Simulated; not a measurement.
# H5NSi: what the fields show

The calculation's input:

```
crystal:
  periodic: [false, false, false]
  atoms:
    - {symbol: Si, position_ang: [0.418448, 0.072483, 0.951525]}
    - {symbol: N, position_ang: [-0.803393, 0.078622, -0.259115]}
    - {symbol: H, position_ang: [0.918702, -1.319890, 1.087796]}
    - {symbol: H, position_ang: [1.601928, 0.946328, 0.690485]}
    - {symbol: H, position_ang: [-0.196874, 0.531050, 2.223770]}
    - {symbol: H, position_ang: [-1.382818, 0.894039, -0.377540]}
    - {symbol: H, position_ang: [-0.627419, -0.364061, -1.146643]}
basis:
  gaussian: {orbitals: "def2-TZVPPD.json"}
hamiltonian: {xc: pbe0, dispersion: d4}
output: {orbitals: {seedname: orbitals}}
```

Launched as:

```sh
dft run in.yaml --threads 4 --pin off --events-out ev --progress --plain --max-ram 9574MiB
```

Geometry: PBE0-D4/def2-TZVPD.

These are results of an electronic-structure code, RKS PBE0-D4/def2-TZVPPD, not measurements.

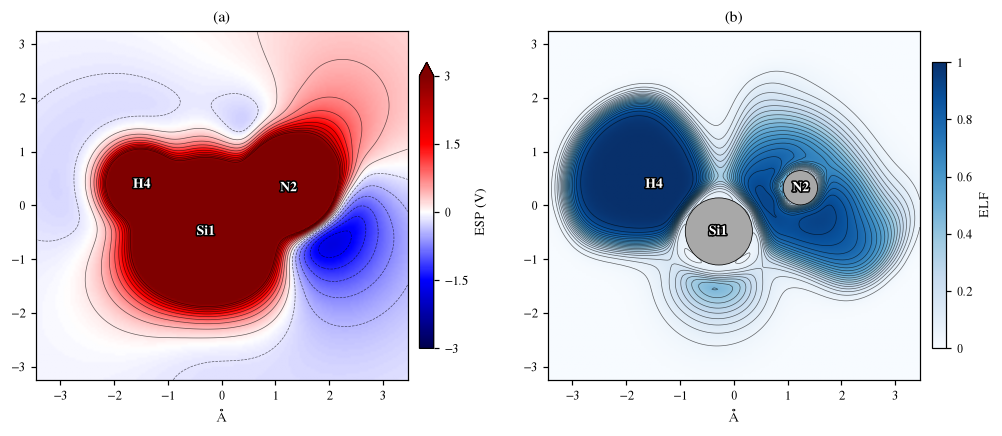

Figure 1. (a) molecular electrostatic potential; (b) ELF on the plane of atoms N2, Si1 and H4. Grey discs cover the atomic cores in the ELF map.

**What do the fields say about this system?**

The section cuts through Si, N and H sites.
Si–N (1.72 Å): the ELF peaks at about 0.90 between the atoms; a shared but strongly polarised pair.
Si–H (1.49 Å): the ELF climbs to about 1 towards the hydrogen, as it does in any bond to H.
The ELF also peaks beside N2, away from the bonds: lone-pair regions.
In this plane, outside the dense part of the molecule, the potential is most negative (−1.8 V) near N2.

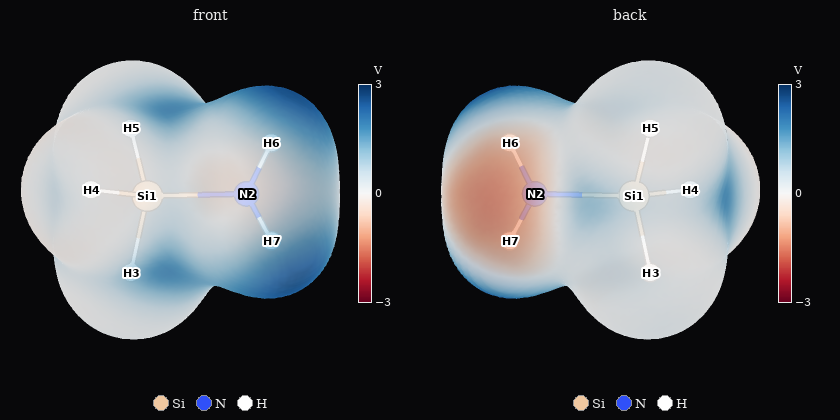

Figure 2. The molecular electrostatic potential painted on the density surface at 0.004 e/bohr³, seen from the front and from behind; the colour scale runs from red (negative) to blue (positive).

**Which sites attract a positive test charge, and which a negative one?**

A positive charge is drawn to the negative regions and a negative charge to the positive ones. The most negative region (about −1.5 V) lies over N2, the most positive (about +2.5 V) over H6 and H7. N2 is a likely acceptor of a hydrogen bond.

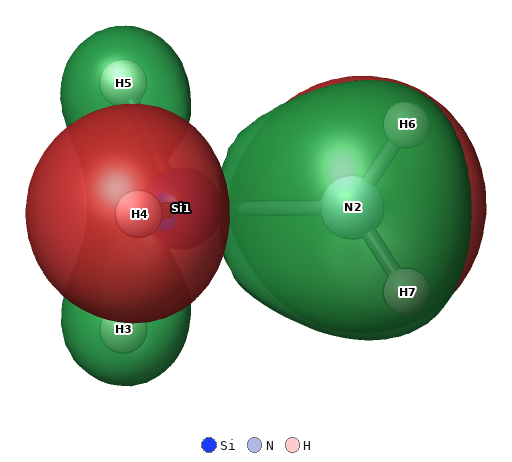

Figure 3. The HOMO at ±0.08 Å⁻³ᐟ² (green and red are the two phases), seen across its widest extent.

**Where does this orbital lie, and at what energy?**

Its weight (Hirshfeld) is mainly on N2 (about 60 %), Si1 (about 15 %) and H4 (about 10 %). Its energy is −7.47 eV.

Time and hardware: the PBE0-D4/def2-TZVPPD run behind this (7 atoms in its input) took 1.1 s of wall time on 4 threads of Arm Neoverse V1. The host was shared, so the time is rough. The program was a development build.
